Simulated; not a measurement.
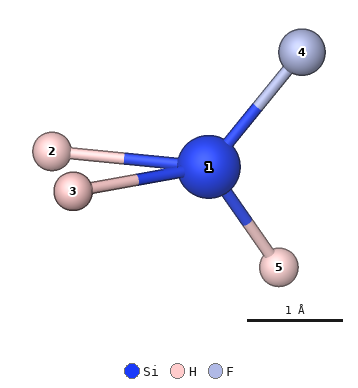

Fig. 1: The structure as given in the input (ball-and-stick view, seen at a tilt; atoms are numbered from 1 in the order of the input). Bond lengths as drawn: F–Si 1.59 Å and H–Si 1.46 to 1.66 Å.

**Geometry relaxation, with input and output: SiH3F**

- system: SiH3F
- method: RKS r2SCAN-D4/def2-SVP

The input holds or restrains some coordinates. It belongs to a series of runs on one base structure; here: pulled along the bonds that form and break, towards end B. Figures and captions count atoms from 1; the log counts them from 0 in places.

The input
```yaml
crystal:
  periodic: [false, false, false]
  atoms:
    - { symbol: Si, position_ang: [0.0, 0.0, 0.0] }
    - { symbol: H, position_ang: [0.9994, 0.0, 1.3254] }
    - { symbol: H, position_ang: [1.5827, 0.0, 0.5009] }
    - { symbol: F, position_ang: [-0.7489, 1.2974, -0.5295] }
    - { symbol: H, position_ang: [-0.6877, -1.1914, -0.4862] }
basis:
  gaussian: { orbitals: def2-SVP }
hamiltonian:
  xc: r2scan
  dispersion: d4
relax:
  f_tol: 0.15
  max_steps: 25
  restrain:
    - { distance: [1, 2], at: 0.66, k: 30.0 }
    - { distance: [0, 1], at: 2.66, k: 30.0 }
    - { distance: [0, 2], at: 2.66, k: 30.0 }
output:
  orbitals: {}
```

Machine: 1 thread of Arm Neoverse V1, 24 GiB of memory available, shared host.

Run as:
```bash
dft run input.yaml --threads 1 --pin off --max-ram 2048MiB --backend cpu --events-out ev --progress --plain --runs-dir out
```

What the program printed
```
The last accepted step is kept in [file] (removed where the run ends without a failure and the disk answers)
Engine: dft, aarch64-unknown-linux-gnu
Functional definition: r2SCAN
  parameter k0 = 0.174
  parameter k1 = 0.065
  parameter a1 = 4.9479
  exchange = r2scan_x(k0 = k0, k1 = k1, a1 = a1)
  correlation = r2scan_c
518 factors; their error is unknown
mean field evaluation 1: about -10632.6303 eV, gradient 2.7e1 eV
mean field evaluation 2: about -10630.2322 eV, gradient 4.8e1 eV
mean field evaluation 4: about -10633.8041 eV, gradient 1.8e0 eV
mean field evaluation 8: about -10633.7774 eV, gradient 9.5e-3 eV
mean field -10633.77744867 eV, -390.7841134053 hartree, gradient 1.1e-5 eV, S^2 0.000000; 0 other end points of the search recorded, 0 dependent functions left out
the calculation of the forces begins
reference -10633.77745581 eV, -390.7841136680 hartree; 13, 13 occupied and 34, 34 virtual orbitals, 518 factors
relax step   1: F+E_penalty+E_count = -10633.78899459 eV  Δ(F+E_penalty+E_count) = +0.000e0 eV  max|allowed force component| = 3.639e0 eV/Å  E_restraint = 31.83604869 eV  max|allowed force component, restraints' pulls added| = 4.351e1 eV/Å  Δτ_max = 0.0000 Å  (24 SCF iters, accepted)
  distance H 1 - H 2 = 1.0100 Å
  distance Si 0 - H 1 = 1.6600 Å
  distance Si 0 - H 2 = 1.6601 Å
these checks for a lower state are left out or cut short: starts, cluster_reference, orbital_swaps, neighbouring_geometries, increment
518 factors; their error is unknown
mean field evaluation 16: about -10632.2618 eV, gradient 5.4e-1 eV
mean field -10632.22414213 eV, -390.7270304431 hartree, gradient 1.1e-5 eV, S^2 0.000000; 0 other end points of the search recorded, 0 dependent functions left out
[... from here on the field's lines of each further geometry are left out, up to the last ...]
relax step   2: F+E_penalty+E_count = -10632.24056377 eV  Δ(F+E_penalty+E_count) = +1.548e0 eV  max|allowed force component| = 5.567e0 eV/Å  E_restraint = 16.39462794 eV  max|allowed force component, restraints' pulls added| = 2.767e1 eV/Å  Δτ_max = 0.1950 Å  (35 SCF iters, accepted)
relax step   3: F+E_penalty+E_count = -10630.84701584 eV  Δ(F+E_penalty+E_count) = +1.394e0 eV  max|allowed force component| = 4.552e0 eV/Å  E_restraint = 5.68914425 eV  max|allowed force component, restraints' pulls added| = 1.494e1 eV/Å  Δτ_max = 0.1949 Å  (39 SCF iters, accepted)
relax step   4: F+E_penalty+E_count = -10630.50331595 eV  Δ(F+E_penalty+E_count) = +3.437e-1 eV  max|allowed force component| = 3.933e0 eV/Å  E_restraint = 0.33748652 eV  max|allowed force component, restraints' pulls added| = 3.757e0 eV/Å  Δτ_max = 0.1947 Å  (55 SCF iters, accepted)
relax step   5: F+E_penalty+E_count = -10632.58455354 eV  Δ(F+E_penalty+E_count) = -2.081e0 eV  max|allowed force component| = 5.641e0 eV/Å  E_restraint = 0.05013575 eV  max|allowed force component, restraints' pulls added| = 6.328e0 eV/Å  Δτ_max = 0.1934 Å  (43 SCF iters, accepted)
relax step   6: F+E_penalty+E_count = -10634.14559063 eV  Δ(F+E_penalty+E_count) = -1.561e0 eV  max|allowed force component| = 2.544e0 eV/Å  E_restraint = 0.07004603 eV  max|allowed force component, restraints' pulls added| = 2.409e0 eV/Å  Δτ_max = 0.1947 Å  (33 SCF iters, accepted)
relax step   7: F+E_penalty+E_count = -10634.89077785 eV  Δ(F+E_penalty+E_count) = -7.452e-1 eV  max|allowed force component| = 1.963e0 eV/Å  E_restraint = 0.06431694 eV  max|allowed force component, restraints' pulls added| = 1.963e0 eV/Å  Δτ_max = 0.1948 Å  (33 SCF iters, accepted)
relax step   8: F+E_penalty+E_count = -10635.27750818 eV  Δ(F+E_penalty+E_count) = -3.867e-1 eV  max|allowed force component| = 1.380e0 eV/Å  E_restraint = 0.07521122 eV  max|allowed force component, restraints' pulls added| = 1.287e0 eV/Å  Δτ_max = 0.1970 Å  (33 SCF iters, accepted)
relax step   9: F+E_penalty+E_count = -10635.32082875 eV  Δ(F+E_penalty+E_count) = -4.332e-2 eV  max|allowed force component| = 1.523e0 eV/Å  E_restraint = 0.04167497 eV  max|allowed force component, restraints' pulls added| = 9.020e-1 eV/Å  Δτ_max = 0.0681 Å  (27 SCF iters, accepted)
relax step  10: F+E_penalty+E_count = -10635.39443842 eV  Δ(F+E_penalty+E_count) = -7.361e-2 eV  max|allowed force component| = 1.494e0 eV/Å  E_restraint = 0.04552148 eV  max|allowed force component, restraints' pulls added| = 3.135e-1 eV/Å  Δτ_max = 0.1432 Å  (29 SCF iters, accepted)
relax step  11: F+E_penalty+E_count = -10635.44685589 eV  Δ(F+E_penalty+E_count) = -5.242e-2 eV  max|allowed force component| = 8.182e-1 eV/Å  E_restraint = 0.30121485 eV  max|allowed force component, restraints' pulls added| = 3.797e0 eV/Å  Δτ_max = 0.1991 Å  (32 SCF iters, rejected (line search))
relax step  12: F+E_penalty+E_count = -10635.42341639 eV  Δ(F+E_penalty+E_count) = -2.898e-2 eV  max|allowed force component| = 1.354e0 eV/Å  E_restraint = 0.05214359 eV  max|allowed force component, restraints' pulls added| = 8.030e-2 eV/Å  Δτ_max = 0.0992 Å  (25 SCF iters, accepted)
relax step  13: F+E_penalty+E_count = -10635.45549576 eV  Δ(F+E_penalty+E_count) = -3.208e-2 eV  max|allowed force component| = 7.431e-1 eV/Å  E_restraint = 0.08811284 eV  max|allowed force component, restraints' pulls added| = 9.230e-1 eV/Å  Δτ_max = 0.0982 Å  (25 SCF iters, rejected (line search))
the calculation of the forces begins
reference -10635.42074467 eV, -390.8445034194 hartree; 13, 13 occupied and 34, 34 virtual orbitals, 518 factors
relax step  14: F+E_penalty+E_count = -10635.43288121 eV  Δ(F+E_penalty+E_count) = -9.465e-3 eV  max|allowed force component| = 1.275e0 eV/Å  E_restraint = 0.05531095 eV  max|allowed force component, restraints' pulls added| = 9.974e-2 eV/Å  Δτ_max = 0.0484 Å  (25 SCF iters, accepted)
  distance H 1 - H 2 = 0.7207 Å
  distance Si 0 - H 1 = 2.6598 Å
  distance Si 0 - H 2 = 2.6578 Å
518 factors; their error is unknown
mean field evaluation 128: about -10635.4207 eV, gradient 8.9e-2 eV
```

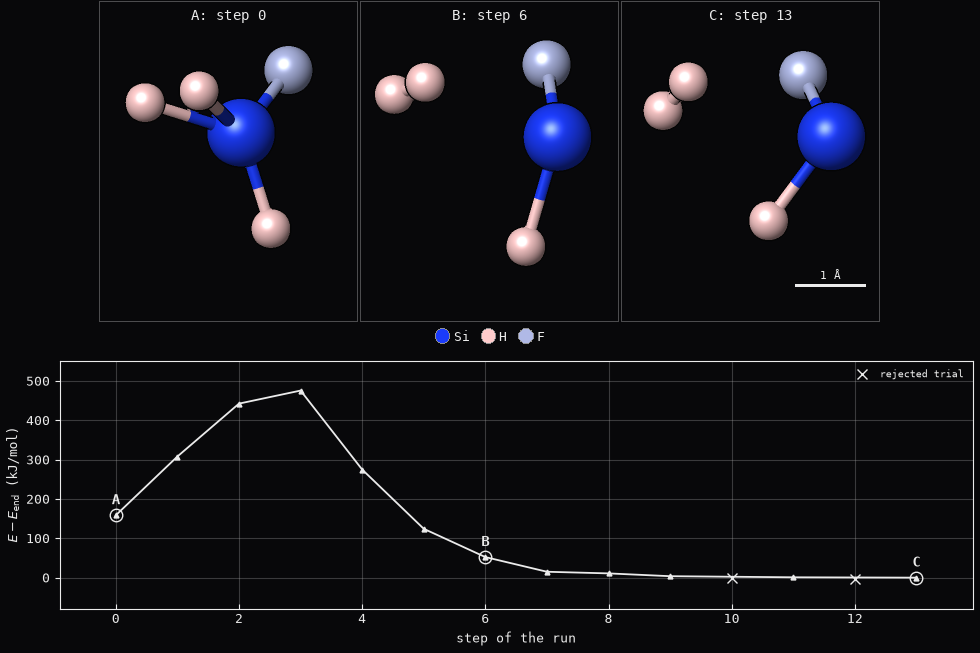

Fig. 2: Frames of the restrained relaxation (ball-and-stick view, seen at a tilt) above the curves, on which the letters mark them (the first geometry is step 0 here and step 1 in the log).

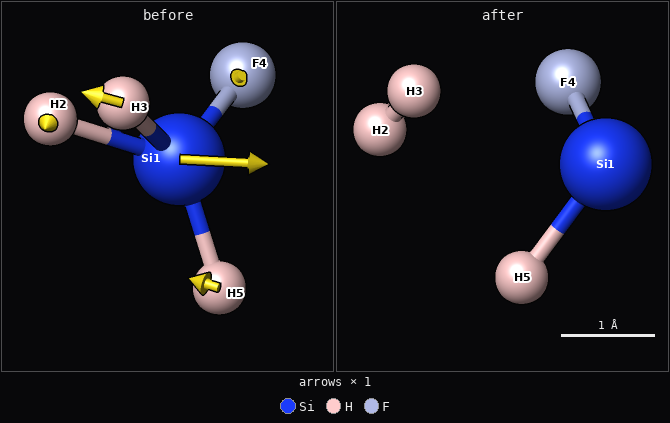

Fig. 3: Before (left) and after (right) the restrained relaxation, at one scale (ball-and-stick view, seen at a tilt). The yellow arrows give the displacements, at true length. The atom that moves furthest after the best rigid fit is Si1 (0.99 Å). By element the largest moves are Si 0.99 Å, H 0.50 Å, F 0.23 Å. Distances before and after: Si1–H2 1.660 → 2.660 Å, H2–H3 1.010 → 0.721 Å, Si1–H5 1.459 → 1.549 Å, Si1–F4 1.589 → 1.640 Å. New bonds form: H2–H3 (1.01 → 0.72 Å). Bonds break: Si1–H2 (1.66 → 2.66 Å), Si1–H3 (1.66 → 2.66 Å). Among the angles that change: F4–Si1–H5 109.5° → 96.8°. Over 13 geometry steps the energy falls by 158.6 kJ/mol. The largest force component goes from 3.6 to 1.3 eV/Å. The line search rejected the trial steps at points 10, 12 (counted from 0) and went back. (Atoms are counted from 1 in the order of the input.)

```
mean field -10635.42073671 eV, -390.8445031269 hartree, gradient 1.0e-5 eV, S^2 0.000000; 1 other end points of the search recorded, 0 dependent functions left out
the calculation of the forces begins
reference -10635.42074467 eV, -390.8445034194 hartree; 13, 13 occupied and 34, 34 virtual orbitals, 518 factors
Total energy: -10635.43288916 eV, -390.8449497215 hartree
Atom 0 at    -0.112474     0.031339    -0.972634 Å, force     0.004442     0.005110     0.043885 eV/Å
Atom 1 at     1.221953    -0.187752     1.317780 Å, force    -1.274844    -0.635507     0.947084 eV/Å
Atom 2 at     1.757950     0.076651     0.915061 Å, force     1.207926     0.626722    -0.992261 eV/Å
Atom 3 at    -0.989417     1.271445    -0.353544 Å, force     0.024586    -0.001110    -0.006408 eV/Å
Atom 4 at    -0.732512    -1.085683    -0.096063 Å, force     0.037890     0.004784     0.007701 eV/Å
Dipole moment:     0.147784    -0.168929     0.029746 e Å
```

Trajectory as extended XYZ (Å, eV, eV/Å), 14 frames, from step=1 to step=14
```
5
Properties=species:S:1:pos:R:3:forces:R:3 step=1 energy=-10633.78900
Si    0.0000    0.0000    0.0000    3.1536  -1.2427   2.2294
H     0.9994    0.0000    1.3254   -3.3788   0.0617   1.3607
H     1.5827    0.0000    0.5009    0.1564   0.0619  -3.6391
F    -0.7489    1.2974   -0.5295   -0.2477   1.4453  -0.1750
H    -0.6877   -1.1914   -0.4862    0.3165  -0.3261   0.2240
5
Properties=species:S:1:pos:R:3:forces:R:3 step=2 energy=-10632.24056
Si   -0.1584   -0.0189   -0.1121    5.5666  -0.6499   3.9335
H     1.1026   -0.0003    1.3865   -2.5490  -0.0191  -0.4421
H     1.6746   -0.0003    0.5779   -1.2674  -0.0189  -2.2561
F    -0.7726    1.3338   -0.5463   -1.0445   2.9620  -0.7375
H    -0.7007   -1.2083   -0.4954   -0.7057  -2.2741  -0.4977
5
Properties=species:S:1:pos:R:3:forces:R:3 step=3 energy=-10630.84702
Si   -0.3172   -0.0315   -0.2245    4.5523  -0.3138   3.2052
H     1.2322    0.0029    1.4125   -1.1661  -0.0373  -0.8465
H     1.7423    0.0029    0.6913   -1.1913  -0.0371  -0.8177
F    -0.7919    1.3798   -0.5599   -1.2122   4.2447  -0.8521
H    -0.7198   -1.2482   -0.5089   -0.9828  -3.8565  -0.6889
5
Properties=species:S:1:pos:R:3:forces:R:3 step=4 energy=-10630.50332
Si   -0.4725   -0.0707   -0.3352    1.2024   3.9328   0.2709
H     1.3899    0.0062    1.4229   -1.8957  -0.0226   1.8993
H     1.8046    0.0062    0.8367    1.0224  -0.0265  -2.4247
F    -0.8313    1.5296   -0.5874    0.2285  -0.7392   0.3754
H    -0.7452   -1.3652   -0.5264   -0.5576  -3.1445  -0.1209
5
Properties=species:S:1:pos:R:3:forces:R:3 step=5 energy=-10632.58455
Si   -0.4530   -0.0363   -0.5245    5.6410   2.3426  -2.6458
H     1.3834    0.0088    1.4250   -0.8616  -0.0590   1.8083
H     1.8276    0.0099    0.8667    1.1893  -0.0144  -1.2782
F    -0.8415    1.5479   -0.5137   -2.6094   0.4920   0.8610
H    -0.7709   -1.4244   -0.4429   -3.3592  -2.7612   1.2547
5
Properties=species:S:1:pos:R:3:forces:R:3 step=6 energy=-10634.14559
Si   -0.2979    0.0110   -0.6321    2.5445   0.6084  -1.9626
H     1.3933    0.0063    1.4409   -0.7625  -0.0571   1.3730
H     1.8627    0.0083    0.8894    0.8714  -0.0024  -0.9863
F    -0.9348    1.5484   -0.4849   -1.2061  -1.2460   0.7257
H    -0.8779   -1.4680   -0.4027   -1.4472   0.6971   0.8503
5
Properties=species:S:1:pos:R:3:forces:R:3 step=7 energy=-10634.89078
Si   -0.1696    0.0196   -0.7785   -0.0087   0.6065  -0.6229
H     1.3787    0.0029    1.4278   -1.2952  -0.0501   1.5109
H     1.8840    0.0072    0.9225    1.2662   0.0083  -1.3158
F    -1.0020    1.4639   -0.4230    0.1878  -1.9625   0.1516
H    -0.9457   -1.3876   -0.3382   -0.1500   1.3978   0.2762
5
Properties=species:S:1:pos:R:3:forces:R:3 step=8 energy=-10635.27751
Si   -0.0598    0.0329   -0.8444   -1.3801   0.4352   0.2146
H     1.3590   -0.0002    1.4114   -0.8876   0.0082   0.9166
H     1.9146   -0.0287    0.9379    0.8307  -0.0411  -0.7586
F    -1.0953    1.3001   -0.4025    0.8933  -1.1704  -0.2492
H    -0.9730   -1.1981   -0.2918    0.5437   0.7681  -0.1234
5
Properties=species:S:1:pos:R:3:forces:R:3 step=9 energy=-10635.32083
Si   -0.0533    0.0338   -0.8662   -0.9867   0.2287   0.1134
H     1.3508    0.0086    1.3987   -1.5234   0.1184   1.4127
H     1.8956   -0.0462    0.9428    1.4623  -0.1466  -1.2764
F    -1.0961    1.2444   -0.3847    0.6013  -0.4635  -0.1784
H    -0.9515   -1.1346   -0.2799    0.4465   0.2631  -0.0714
5
Properties=species:S:1:pos:R:3:forces:R:3 step=10 energy=-10635.39444
Si   -0.0909    0.0341   -0.9114   -0.0955   0.1264  -0.1623
H     1.2850   -0.0900    1.3679   -1.4943  -0.3150   1.2769
H     1.8337    0.0142    0.9217    1.4044   0.2877  -1.2373
F    -1.0428    1.2648   -0.3752    0.1174  -0.1446   0.0167
H    -0.8395   -1.1171   -0.1923    0.0679   0.0455   0.1061
5
Properties=species:S:1:pos:R:3:forces:R:3 step=11 energy=-10635.44686 accepted=F
Si   -0.1224    0.0205   -0.9788    0.0572  -0.0453   0.0809
H     1.2117   -0.2680    1.3168    0.7326   0.5914  -0.5877
H     1.7540    0.1580    0.9089   -0.8182  -0.6081   0.5077
F    -0.9629    1.2832   -0.3586   -0.0143  -0.0029   0.0110
H    -0.7349   -1.0877   -0.0777    0.0427   0.0649  -0.0119
5
Properties=species:S:1:pos:R:3:forces:R:3 step=12 energy=-10635.42342
Si   -0.1014    0.0361   -0.9515   -0.0490   0.0457  -0.0095
H     1.2457   -0.1579    1.3384   -1.3539  -0.5411   1.0618
H     1.7884    0.0526    0.9168    1.2721   0.5253  -1.0817
F    -1.0173    1.2674   -0.3669    0.0667  -0.0396  -0.0067
H    -0.7698   -1.0923   -0.1263    0.0640   0.0097   0.0360
5
Properties=species:S:1:pos:R:3:forces:R:3 step=13 energy=-10635.45550 accepted=F
Si   -0.1186    0.0324   -0.9894   -0.0159  -0.0798   0.1713
H     1.2093   -0.2375    1.3013   -0.7431  -0.4810   0.5140
H     1.7341    0.1074    0.9163    0.6914   0.4835  -0.5802
F    -0.9796    1.2753   -0.3569    0.0096   0.0424  -0.0234
H    -0.6997   -1.0716   -0.0606    0.0580   0.0349  -0.0817
5
Properties=species:S:1:pos:R:3:forces:R:3 step=14 energy=-10635.43288
Si   -0.1125    0.0313   -0.9726    0.0044   0.0051   0.0439
H     1.2220   -0.1878    1.3178   -1.2748  -0.6355   0.9471
H     1.7579    0.0767    0.9151    1.2079   0.6267  -0.9923
F    -0.9894    1.2714   -0.3535    0.0246  -0.0011  -0.0064
H    -0.7325   -1.0857   -0.0961    0.0379   0.0048   0.0077
```

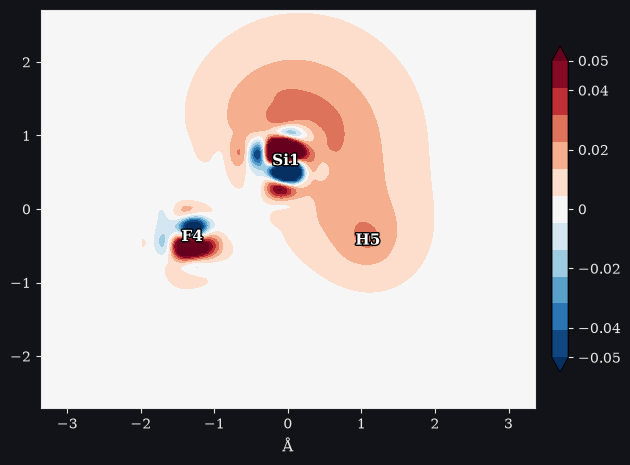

Fig. 4: The LUMO on the plane of atoms F4, Si1 and H5 (values in Å⁻³ᐟ²; the overall sign is arbitrary). It lies mainly on Si1 (80 %) and F4 (10 %). Its energy is −2.96 eV.

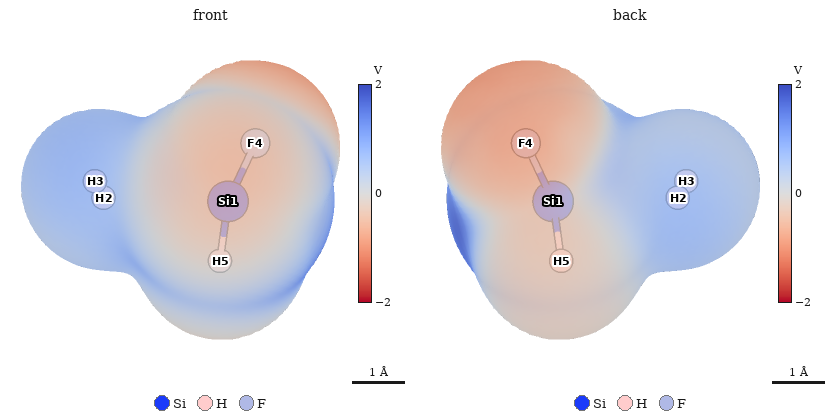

Fig. 5: The electrostatic potential painted on the density surface at 0.001 e/bohr³, seen face on and from behind; red is negative and blue positive.

Results in brief

- outcome: converged under the restraints of the input
- total energy: −10635.4329 eV
- mean-field energy: −10635.4207 eV
- largest force (length of the vector) at the end, held atoms and coordinates included: 1.711 eV/Å
- wall time: 24 s
- peak memory: 0.11 GiB
